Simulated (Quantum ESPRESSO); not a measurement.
# Dipole at the next field: 2H-TaS2, 1 layer

**Set-up.** Quantum ESPRESSO 7.5, PBE, GBRV ultrasoft; sawtooth field along the normal with dipole correction, ions clamped, threshold 1e-9 Ry; cell area 9.666 Å².

```tsv
field (V/Å)	dipole (e Å a cell)
0	−0.00002
0.1	0.02725
0.2	0.05438
```

One more run was made and is withheld. What is the dipole at 0.3 V/Å, and what electrostatic thickness 4πα/A follows from the rows?

**Worked estimate.** The slope is (0.05438 − (−0.00002))/0.2 = 0.2720 e Å²/V, so 4πα/A = 180.95 × 0.2720/9.666 = 5.09 Å. Linear response gives p = −0.00002 + 0.2720 × (0.3) = 0.08158 e Å; a parabola through the three rows gives 0.08137.

What the calculation gave: p = 0.08161 e Å. The line misses by 0.0 % of the induced dipole and the parabola by 0.3 %. The response is linear over this range.

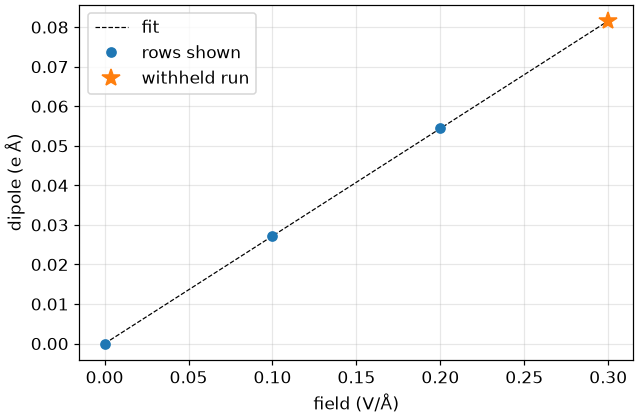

The rows shown, the fit and the withheld run.

Caveats: Electrons alone respond; local and semilocal functionals tend to overscreen.

Wall times in the study that this comes from, which may hold more runs than are used here (Quantum ESPRESSO's pw.x, SCF, PBE, TaS2, 3 atoms, k-mesh 12×12×1, cutoff 40 Ry): 4 runs, 34 to 44 s each, on 4 MPI ranks of Intel Xeon Platinum 8259CL at 2.50GHz (Skylake/Cascade Lake), shared host.

[Logs are printed without paths, hosts, clocks, repeated set-up lines and the standing remarks that a program may print on its own settings, such as how far it seeks lower states.]
